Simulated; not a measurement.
**The honeycomb GaAs bilayer (AB) under a gate**

How does the honeycomb GaAs bilayer (AB) take up charge from its gate?

Method: plane-wave DFT, PBE-D3(BJ), built-in PAW.

## 1. Set-up

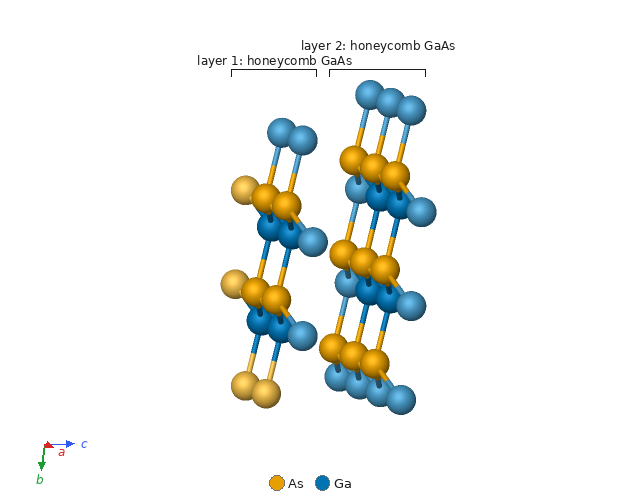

The cell as given, from the side, with the c axis across the page (arsenic orange, gallium blue). 2×2×1 cells are drawn. Some periodic images of atoms are drawn too.

The cell holds 4 atoms: 2 As and 2 Ga. Cell: a = 4.050 Å, b = 4.050 Å, c = 39.360 Å, α = 90.0°, β = 90.0°, γ = 120.0°. Regions: layer 1: honeycomb GaAs, 2 atoms (1 As and 1 Ga); layer 2: honeycomb GaAs, 2 atoms (1 As and 1 Ga). Vacuum lies along c.

## 2. Relaxation

The starting cell is a guess, so the in-plane lattice and the atoms are relaxed first, with the slab cut off from its images along the normal.

The input, input.yaml:

```yaml
crystal:
  lattice:
    - [4.05, 0.0, 0.0]
    - [-2.025, 3.5074028853, 0.0]
    - [0.0, 0.0, 39.3600000007]
  atoms:
    - { symbol: As, position: [0.6666666667, 0.3333333333, 0.4471544715] }
    - { symbol: Ga, position: [0.3333333333, 0.6666666667, 0.4618902439] }
    - { symbol: As, position: [0.0, 0.0, 0.5381097561] }
    - { symbol: Ga, position: [0.6666666667, 0.3333333333, 0.5528455285] }
  periodic: [true, true, false]
kpoints:
  mp_grid: { grid: [12, 12, 1] }
hamiltonian:
  xc: pbe
  dispersion: d3bj
scf:
  occupations: { method: fermi_dirac, width: 0.05 }
  convergence: { dr2_threshold: 1.0e-09 }
relax:
  f_tol: 0.004
  max_steps: 90
  cell: {}
output:
  write_potential: true
  write_density: true
  volumetric_format: npy
```

Run with:

```
$ dft run input.yaml --threads 4 --pin off --max-ram 16384MiB --backend cpu --events-out ev --progress --plain --runs-dir out
```

Numbers of over 12 decimals in the logs are rounded to 6 here.

The log of the run:

```text
Warning: relax.cell: scf.convergence.dr2_threshold = 1e-9 eV is looser than the 1.99495674832e-10 eV advised for a relaxation that steers and ends on the stress (1e-10 eV for each atom of the cell: 4, times the square of relax.cell.stress_2d_tol = 0.05 N/m over 14.2 Å (the atoms' height at the walk's start and 5 Å past either face), 3.531e-2 GPa, over a crystal's default 0.05). What an SCF threshold leaves in a stress goes as its square root, and in the free energy as the threshold itself, and one threshold admits the most on a small cell: [figures from the program's tests cut] Set scf.convergence.dr2_threshold to 1.99495674832e-10 eV or tighter. [rest of the remark cut]
Engine: dft, aarch64-unknown-linux-gnu
Pseudopotentials: kind: paw
Pseudopotential: As, paw, valence charge 15, recommended cutoff 420 eV (normal), As.paw
Pseudopotential: Ga, paw, valence charge 13, recommended cutoff 420 eV (normal), Ga.paw
Functional definition: PBE
  parameter kappa = 0.804
  parameter beta = 0.066725
  exchange = pbe_x(kappa = kappa, mu = beta*pi^2/3)
  correlation = pbe_c(beta = beta)
Crystal: 4 atoms, lattice volume = 559.108 Å³
Basis set: ecut = 420 eV, 10931 PW (Γ), exchange–correlation on 60×60×540 points (8 copies of the dense FFT grid, shifted against one another)
Bands: 34, of which v1, the nominal top of the filled ones, is band 28 counted from 1 (27 counted from 0)
Symmetry: 6 space group operations
Space group: P3m1 (ITA 156), of the structure as read, at distance tolerance 8.2e-5 Å
k-points: 19 of 144 (time reversal used)
Non-local potential: As, projectors of the file, l = 0: 2, l = 1: 2, l = 2: 3, l = 3: 1
Non-local potential: Ga, projectors of the file, l = 0: 2, l = 1: 2, l = 2: 3, l = 3: 1
PAW form: soft (Blöchl's): semilocal exchange-correlation on the pseudo side does not see the compensation charge
PAW one-centre angular grid: As, 590 points (default); XC on 64 Gauss nodes
PAW one-centre angular grid: Ga, 590 points (default); XC on 64 Gauss nodes
Initial density: superposition of atomic densities (neutral atoms: chi_scale 0, normalization atom), corrected by the library's trained network
Initial wavefunctions: pseudopotential atomic-orbital guess
Functional: x = pbe(κ = 0.804, μ = 0.219515), c = pbe(β = 0.066725)
SCF iter   1: F=—  HF=-17278.908532 eV  |F-HF|=—  |Δ(HF+E_count)|=         —  Δρ=1.46e-3  dr2=2.65e-2  ethr=1.77e-3  ⟨swp⟩=10.5  Hψ=3356  notcnv=0
preconditioner: auto → Resta (q_TF=auto, 1.859 Å⁻¹)  ε∞=1.5  [insulator: Δε(μ)=0.953 eV  Ē_g=13.884 eV  σ=0.050 eV  W_gap=1.00  n_scr=64 (ndim 8)  ℏωp=9.4 eV  f_vac=0.792  D(μ)=0.00/eV (n_scr^D=0)  ε∞_Penn≈1.5  vacuum switching on, ρ_ref=1.4e-2 e/Å³]
SCF iter   2: F=—  HF=-17278.904725 eV  |F-HF|=—  |Δ(HF+E_count)|=   3.81e-3  Δρ=8.90e-4  dr2=3.29e-2  ethr=4.73e-5  ⟨swp⟩=3.5  Hψ=1412  notcnv=0  defer=19
SCF iter   3: F=—  HF=-17278.903000 eV  |F-HF|=—  |Δ(HF+E_count)|=   1.72e-3  Δρ=5.69e-4  dr2=1.40e-2  ethr=4.73e-5  ⟨swp⟩=3.2  Hψ=835  notcnv=0  defer=19
SCF iter   4: F=—  HF=-17278.902137 eV  |F-HF|=—  |Δ(HF+E_count)|=   8.63e-4  Δρ=2.69e-4  dr2=2.83e-3  ethr=2.50e-5  ⟨swp⟩=1.8  Hψ=792  notcnv=0  defer=22
SCF iter   5: F=—  HF=-17278.902072 eV  |F-HF|=—  |Δ(HF+E_count)|=   6.49e-5  Δρ=1.01e-4  dr2=1.41e-4  ethr=5.05e-6  ⟨swp⟩=2.6  Hψ=789  notcnv=0  defer=22
SCF iter   6: F=—  HF=-17278.902133 eV  |F-HF|=—  |Δ(HF+E_count)|=   6.05e-5  Δρ=4.76e-5  dr2=2.62e-5  ethr=2.52e-7  ⟨swp⟩=3.0  Hψ=1052  notcnv=0  defer=22
SCF iter   7: F=—  HF=-17278.902135 eV  |F-HF|=—  |Δ(HF+E_count)|=   1.57e-6  Δρ=1.65e-5  dr2=1.73e-6  ethr=4.69e-8  ⟨swp⟩=2.7  Hψ=835  notcnv=0  defer=22
SCF iter   8: F=—  HF=-17278.902143 eV  |F-HF|=—  |Δ(HF+E_count)|=   8.63e-6  Δρ=1.04e-5  dr2=7.57e-7  ethr=3.09e-9  ⟨swp⟩=3.3  Hψ=1242  notcnv=0  defer=22
SCF iter   9: F=—  HF=-17278.902143 eV  |F-HF|=—  |Δ(HF+E_count)|=   1.17e-7  Δρ=4.03e-6  dr2=8.92e-8  ethr=1.35e-9  ⟨swp⟩=2.0  Hψ=976  notcnv=0  defer=22
SCF iter  10: F=—  HF=-17278.902143 eV  |F-HF|=—  |Δ(HF+E_count)|=   2.17e-8  Δρ=8.44e-7  dr2=6.57e-9  ethr=1.59e-10  ⟨swp⟩=3.5  Hψ=1316  notcnv=0  defer=22
SCF iter  11: F=-17278.902143 eV  HF=-17278.902143 eV  |F-HF|=2.76e-9  |Δ(HF+E_count)|=  2.73e-10  Δρ=2.59e-7  dr2=3.50e-10  ethr=1.79e-12  ⟨swp⟩=8.7  Hψ=4918  notcnv=0
SCF 1 converged in 11 iterations: F = -17278.902143 eV  dr2 = 3.50e-10
  greatest PAW one-centre occupation: 0.999 electrons in one spin orbital (limit 2), on the As atom at site 2 (counted from 0), in its partial waves of l = 2
relax step   1: F+E_penalty+E_count = -17278.90214312 eV  Δ(F+E_penalty+E_count) = +0.000e0 eV  max|allowed force component| = 7.414e-2 eV/Å  Δτ_max = 0.0000 Å  P = -0.945 N/m  Ω = 559.108 Å³  fix = [c, alpha, beta]  reactions: c -0.000 N/m  (11 SCF iters, accepted)
Crystal: 4 atoms, lattice volume = 552.162 Å³
Basis set: ecut = 420 eV, 10811 PW (Γ), exchange–correlation on 60×60×540 points (8 copies of the dense FFT grid, shifted against one another)
Initial density: handed on by an earlier stage of this run
Initial wavefunctions: those handed on with the density
iter 1 solved again at ethr=4.63e-5 eV; its pass at ethr=3.10e-3 eV (dr2=2.59e-2 eV) is discarded
SCF iter   1: F=—  HF=-17278.910945 eV  |F-HF|=—  |Δ(HF+E_count)|=         —  Δρ=2.07e-3  dr2=2.39e-2  ethr=4.63e-5  ⟨swp⟩=2.4  Hψ=3815  notcnv=0
preconditioner: auto → Resta (q_TF=auto, 1.863 Å⁻¹)  ε∞=1.5  [insulator: Δε(μ)=0.971 eV  Ē_g=13.927 eV  σ=0.050 eV  W_gap=1.00  n_scr=52 (ndim 8)  ℏωp=9.5 eV  f_vac=0.787  D(μ)=0.00/eV (n_scr^D=0)  ε∞_Penn≈1.5  vacuum switching on, ρ_ref=1.4e-2 e/Å³]
SCF iter   2: F=—  HF=-17278.910730 eV  |F-HF|=—  |Δ(HF+E_count)|=   2.15e-4  Δρ=1.10e-3  dr2=2.11e-2  ethr=4.27e-5  ⟨swp⟩=3.7  Hψ=1177  notcnv=0  defer=3
SCF iter   3: F=—  HF=-17278.908548 eV  |F-HF|=—  |Δ(HF+E_count)|=   2.18e-3  Δρ=7.69e-4  dr2=4.93e-3  ethr=3.77e-5  ⟨swp⟩=3.4  Hψ=944  notcnv=0  defer=7
SCF iter   4: F=—  HF=-17278.908388 eV  |F-HF|=—  |Δ(HF+E_count)|=   1.60e-4  Δρ=3.94e-4  dr2=1.39e-3  ethr=8.80e-6  ⟨swp⟩=2.4  Hψ=944  notcnv=0  defer=8
SCF iter   5: F=—  HF=-17278.908299 eV  |F-HF|=—  |Δ(HF+E_count)|=   8.85e-5  Δρ=1.15e-4  dr2=5.32e-5  ethr=2.48e-6  ⟨swp⟩=2.4  Hψ=921  notcnv=0  defer=8
SCF iter   6: F=—  HF=-17278.908327 eV  |F-HF|=—  |Δ(HF+E_count)|=   2.78e-5  Δρ=3.07e-5  dr2=4.68e-6  ethr=9.51e-8  ⟨swp⟩=2.4  Hψ=979  notcnv=0  defer=8
SCF iter   7: F=—  HF=-17278.908335 eV  |F-HF|=—  |Δ(HF+E_count)|=   8.04e-6  Δρ=6.95e-6  dr2=1.89e-7  ethr=8.36e-9  ⟨swp⟩=2.6  Hψ=1112  notcnv=0  defer=8
[...]
SCF iter   8: F=—  HF=-17278.902455 eV  |F-HF|=—  |Δ(HF+E_count)|=   7.86e-6  Δρ=4.93e-6  dr2=7.44e-8  ethr=1.86e-9  ⟨swp⟩=3.3  Hψ=1220  notcnv=0  defer=10
SCF iter   9: F=—  HF=-17278.902455 eV  |F-HF|=—  |Δ(HF+E_count)|=   7.43e-8  Δρ=9.84e-7  dr2=5.18e-9  ethr=1.33e-10  ⟨swp⟩=3.2  Hψ=1260  notcnv=0  defer=10
SCF iter  10: F=—  HF=-17278.902455 eV  |F-HF|=—  |Δ(HF+E_count)|=   4.74e-9  Δρ=4.71e-7  dr2=1.04e-9  ethr=1.79e-12  ⟨swp⟩=10.9  Hψ=4823  notcnv=0
SCF iter  11: F=-17278.902455 eV  HF=-17278.902455 eV  |F-HF|=6.91e-11  |Δ(HF+E_count)|=  9.82e-11  Δρ=1.40e-7  dr2=1.42e-10  ethr=1.79e-12  ⟨swp⟩=8.9  Hψ=3923  notcnv=0
SCF 3 converged in 11 iterations: F = -17278.902455 eV  dr2 = 1.42e-10
relax step   3: F+E_penalty+E_count = -17278.90245501 eV  Δ(F+E_penalty+E_count) = +5.880e-3 eV  max|allowed force component| = 6.861e-2 eV/Å  Δτ_max = 0.1486 Å  P = +0.689 N/m  Ω = 543.477 Å³  energy of the carried Pulay correction = +5.129e-4 eV  fix = [c, alpha, beta]  (11 SCF iters, rejected (line search))
[...]
relax step   4: F+E_penalty+E_count = -17278.91180703 eV  Δ(F+E_penalty+E_count) = -3.472e-3 eV  max|allowed force component| = 8.140e-3 eV/Å  Δτ_max = 0.0492 Å  P = -0.022 N/m  Ω = 549.631 Å³  energy of the carried Pulay correction = +3.092e-4 eV  fix = [c, alpha, beta]  reactions: c -0.000 N/m  (10 SCF iters, accepted)
[...]
relax step   5: F+E_penalty+E_count = -17278.91186016 eV  Δ(F+E_penalty+E_count) = -5.313e-5 eV  max|allowed force component| = 1.667e-2 eV/Å  Δτ_max = 0.0132 Å  P = +0.034 N/m  Ω = 549.515 Å³  energy of the carried Pulay correction = +3.130e-4 eV  fix = [c, alpha, beta]  reactions: c +0.000 N/m  (8 SCF iters, accepted)
[...]
relax step   6: F+E_penalty+E_count = -17278.91191672 eV  Δ(F+E_penalty+E_count) = -5.655e-5 eV  max|allowed force component| = 4.459e-3 eV/Å  Δτ_max = 0.0035 Å  P = +0.016 N/m  Ω = 549.454 Å³  energy of the carried Pulay correction = +3.151e-4 eV  fix = [c, alpha, beta]  reactions: c +0.000 N/m  (7 SCF iters, accepted)
[...]
relax step   7: F+E_penalty+E_count = -17278.91192220 eV  Δ(F+E_penalty+E_count) = -5.486e-6 eV  max|allowed force component| = 3.517e-4 eV/Å  Δτ_max = 0.0030 Å  P = +0.002 N/m  Ω = 549.501 Å³  energy of the carried Pulay correction = +3.135e-4 eV  fix = [c, alpha, beta]  reactions: c +0.000 N/m  (7 SCF iters, accepted)
Basis set: ecut = 420 eV, 10787 PW (Γ), exchange–correlation on 54×54×540 points (8 copies of the dense FFT grid, shifted against one another)
Initial wavefunctions: pseudopotential atomic-orbital guess (no wavefunctions were taken with the density)
iter 1 solved again at ethr=3.53e-7 eV; its pass at ethr=3.10e-3 eV (dr2=1.98e-4 eV) is discarded
SCF iter   1: F=—  HF=-17278.911616 eV  |F-HF|=—  |Δ(HF+E_count)|=         —  Δρ=7.20e-6  dr2=8.90e-8  ethr=3.53e-7  ⟨swp⟩=5.4  Hψ=5827  notcnv=0
eigensolver tolerance schedule: the retry pair's looser diagonalisation over-reported the residual by 2221.99 of it (diagonalisation noise at 0.34 of the residual, at the tolerance the schedule requests for it); recorded, not acted on — ethr = c·dr2/N_el stays at c = 1.0e-1
preconditioner: auto → Resta (q_TF=auto, 1.865 Å⁻¹)  ε∞=1.5  [insulator: Δε(μ)=0.848 eV  Ē_g=13.922 eV  σ=0.050 eV  W_gap=1.00  n_scr=52 (ndim 8)  ℏωp=9.5 eV  f_vac=0.791  D(μ)=0.00/eV (n_scr^D=0)  ε∞_Penn≈1.5  vacuum switching on, ρ_ref=1.4e-2 e/Å³]
SCF iter   2: F=—  HF=-17278.911608 eV  |F-HF|=—  |Δ(HF+E_count)|=   7.72e-6  Δρ=6.15e-6  dr2=8.91e-8  ethr=1.59e-10  ⟨swp⟩=3.9  Hψ=1790  notcnv=0
SCF iter   3: F=—  HF=-17278.911608 eV  |F-HF|=—  |Δ(HF+E_count)|=   2.94e-8  Δρ=1.21e-6  dr2=2.54e-8  ethr=1.59e-10  ⟨swp⟩=2.0  Hψ=988  notcnv=0
SCF iter   4: F=—  HF=-17278.911608 eV  |F-HF|=—  |Δ(HF+E_count)|=   3.74e-9  Δρ=9.54e-7  dr2=7.15e-8  ethr=4.54e-11  ⟨swp⟩=3.0  Hψ=1091  notcnv=0
SCF iter   5: F=-17278.911608 eV  HF=-17278.911608 eV  |F-HF|=2.51e-10  |Δ(HF+E_count)|=   8.53e-9  Δρ=2.30e-7  dr2=1.81e-10  ethr=1.79e-12  ⟨swp⟩=14.4  Hψ=5373  notcnv=0
SCF 8 converged in 5 iterations: F = -17278.911608 eV  dr2 = 1.81e-10
relax step   8: F+E_penalty+E_count = -17278.91160788 eV  Δ(F+E_penalty+E_count) = +3.143e-4 eV  max|allowed force component| = 3.409e-4 eV/Å  Δτ_max = 0.0000 Å  P = +0.002 N/m  Ω = 549.501 Å³  fix = [c, alpha, beta]  reactions: c +0.000 N/m  stress off target by 2.11e-3 N/m on what of the cell is left free  SCF on the basis re-selected at this cell (its energy is not comparable with the rows above)  (5 SCF iters)
basis re-selected at this cell: Δ(F+E_penalty+E_count) = +3.143e-4 eV, ΔP = -0.000 N/m vs the last step (what re-selecting the basis moved, of the pressure what is left beyond the Pulay correction that the steps carried, after the strain that the cell walked since its last selection, with what the two solves' SCF thresholds leave and, on support functions, any second-order correction that the steps lacked; it is no measure of the basis error at this ecutwfc). The dense FFT grid was sized anew with the basis: this SCF ran on 27×27×270 points, the steps before it on 30×30×270, so part of this shift can come from that change (see relax.cell in the input reference). [rest of the remark cut]
SCF converged after 5 iterations
Free energy (F): -17278.911608 eV
Harris-Foulkes:  -17278.911608 eV  (|F-HF|=2.51e-10)
Internal energy: -17278.911597 eV  (E = F + TS)
E sigma→0 (E₀):  -17278.911602 eV
Entropy (-TS):   -0.000011 eV (-0.003 meV/atom)
Fermi energy:    -4.574718 eV
--- Per-component energies (eV) ---
  E_band       = -1337.820381
  E_kinetic    = 434.667390
  E_local      = -164247.491834  (includes V_loc(G=0)·N_el)
  E_nonlocal   = -493.938554
  E_hartree    = 81797.083044
  E_xc         = -294.963406
  E_vxc        = -271.895440  (∫ρ·V_xc dr)
  E_paw        = -7645.072572  (= ΣΔE_a)
  E_vpaw       = -353.328077  (= ΣTr[D̂ρ^β])
  E_aug_tail   = -0.000240  (compensation charges beyond the density's cutoff)
  E_ewald      = 73171.618984
  E_disp       = -0.814409  (pairwise vdW)
  E_smearing   = -0.000011  (= −TS)
  E_closure    = -0.000000  (closes the sum)
  Σ components = -17278.911608   (vs F -17278.911608, Δ=0.00e0)
--- Forces (eV/Å), atoms counted from 1 ---
  atom   1  As     0.00000000     0.00000000     0.00005278
  atom   2  Ga    -0.00000000    -0.00000000    -0.00032800
  atom   3  As     0.00000000     0.00000000     0.00034168
  atom   4  Ga    -0.00000000    -0.00000000    -0.00006336
  max |Σ_I F_I| component: 3.10e-6 eV/Å
--- 2D stress c σ (N/m, compression-positive) ---
        0.002106      -0.000000       0.000000
       -0.000000       0.002106      -0.000000
        0.000000      -0.000000       0.000000
  P = ½ c Tr σ = 0.0021 N/m
--- Band table (eV; the first three rows and the last of 19) ---
  k-point 0: bands = [... 24 lower, -5.5524, -5.5524, -5.0005, -5.0005, -4.0270, -3.6486, -2.0488, -0.5731, ... 2 higher]
  k-point 1: bands = [... 24 lower, -6.1464, -5.6986, -5.6581, -5.1283, -3.4025, -2.9486, -1.9610, -0.8045, ... 2 higher]
  k-point 2: bands = [... 24 lower, -7.0715, -6.0418, -5.9537, -5.4398, -2.8758, -2.4019, -1.7916, -0.7556, ... 2 higher]
  k-point 18: bands = [... 24 lower, -8.6657, -8.1544, -5.5490, -5.1937, -3.5328, -3.3984, 0.3618, 0.6683, ... 2 higher]
  the weakly bound empty levels are not read free of the cell's end (no_gap_told)
--- Relaxed structure (7 steps of the walk, 6 accepted, 1 SCFs on fresh bases) ---
  F+E_penalty+E_count = -17278.91160788 eV   max|allowed force component| = 3.409e-4 eV/Å   (the final SCF, on the basis selected at the relaxed cell)
  cell:  # Å, volume = 549.5014 Å³
    - [4.015055, 0.0, 0]
    - [-2.007528, 3.477140, 0]
    - [0, 0, 39.3600000007]
  atoms:
    - { symbol: As, position: [0.666667, 0.333333, 0.446254] }
    - { symbol: Ga, position: [0.333333, 0.666667, 0.462134] }
    - { symbol: As, position: [1.7169621461098874e-17, -9.25185853848912e-17, 0.537999] }
    - { symbol: Ga, position: [0.666667, 0.333333, 0.553613] }
```

The job ended after 72 s (4 threads of Arm Neoverse V1, shared host; peak memory 0.98 GiB; 4.7 min of CPU time).

Step by step:

```csv
step,energy less that of the first step (eV),largest force component (eV/Å),volume (Å³)
1,0.0000,0.0741,559.11
2,-0.0062,0.0359,552.16
3,-0.0003,0.0686,543.48
4,-0.0097,0.0081,549.63
5,-0.0097,0.0167,549.52
6,-0.0098,0.0045,549.45
7,-0.0098,0.0004,549.50
8*,-0.0095,0.0003,549.50
```

Relaxation steps marked * repeat the geometry before them on a plane-wave basis chosen anew for their cell, so energy and pressure can jump there. Relaxation step 3 was tried and not accepted.

Forces are held to the 6 operations that the run works with; a distortion that breaks them can't arise in this run.

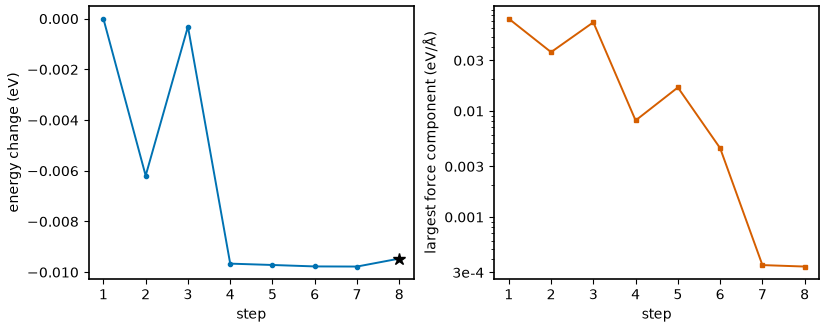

Energy and largest force along the relaxation. Stars mark steps on a basis chosen anew.

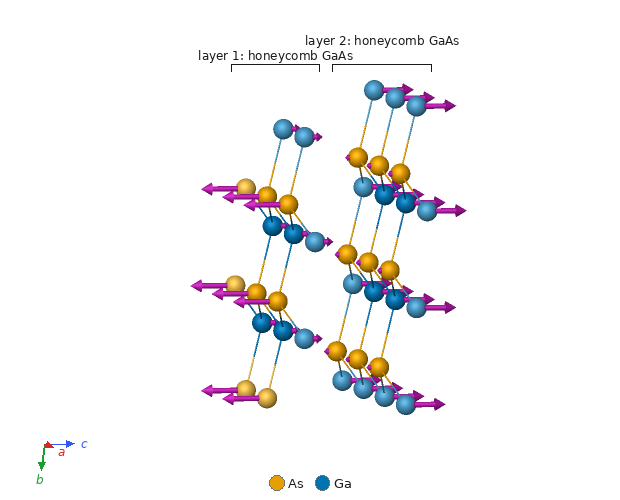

Displacements in the relaxation, exaggerated, measured against the changing cell; the longest in the cell stands for 0.04 Å. 2×2×1 cells are drawn. Some periodic images of atoms are drawn too.

```
cell as run  before  after  change
      a (Å)   4.050  4.015  -0.9 %
      b (Å)   4.050  4.015  -0.9 %
```

The atoms that moved most (Å, along periodic axes as changes of fractional coordinates times the final cell, across vacuum about the mean position):

| atom | dx | dy | dz | length |
| --- | --- | --- | --- | --- |
| As1 | 0.000 | 0.000 | -0.035 | 0.035 |
| Ga4 | 0.000 | 0.000 | 0.030 | 0.030 |
| Ga2 | 0.000 | 0.000 | 0.010 | 0.010 |

The relaxed structure:

```cif
data_structure
_symmetry_space_group_name_H-M 'P 1'
_symmetry_Int_Tables_number 1
_cell_length_a 4.0151
_cell_length_b 4.0151
_cell_length_c 39.3600
_cell_angle_alpha 90.000
_cell_angle_beta 90.000
_cell_angle_gamma 120.000
_cell_volume 549.50
loop_
_atom_site_label
_atom_site_type_symbol
_atom_site_fract_x
_atom_site_fract_y
_atom_site_fract_z
_atom_site_occupancy
As1 As 0.66667 0.33333 0.44625 1
Ga2 Ga 0.33333 0.66667 0.46213 1
As3 As 0.00000 0.00000 0.53800 1
Ga4 Ga 0.66667 0.33333 0.55361 1
```

The lattice constant a goes from 4.050 to 4.015 Å.

[end of part 1 of 3]

[Logs are printed without paths, hosts, clocks, repeated set-up lines and the standing remarks that a program may print on its own settings, such as how far it seeks lower states.]

[Hosts, paths, dates, database ids (printed as entryN), source tags and the programs' standing remarks are cut or masked in the printed files.]

[Maps of the electrostatic potential energy from the program leave out the sawtooth potential of an applied field or a dipole correction, so their vacuum need not be flat; planar profiles and work functions include it.]
